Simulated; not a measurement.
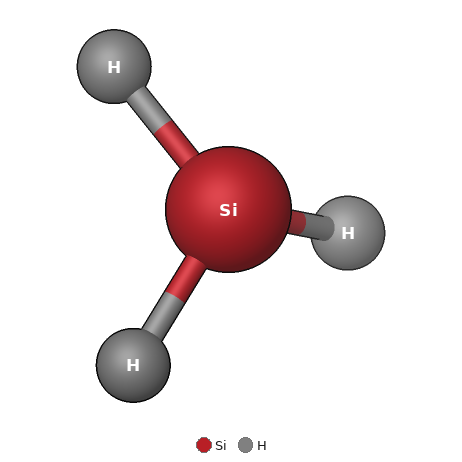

State: neutral, doublet. The computed structure is the end point of a PBE0-D4/def2-TZVP optimisation. Level of theory: UKS PBE0-D4/def2-TZVP.

Predict the main results.

The species is SiH₃.
- dipole moment: 0.03 D
- ⟨S²⟩ of the determinant: 0.753
- harmonic zero-point energy: 55.5 kJ/mol

Run time: the PBE0-D4/def2-TZVP vibrational analysis behind this (4 atoms in its input) took 3 s (wall time) on 4 threads (processor not recorded). The program was a development build.
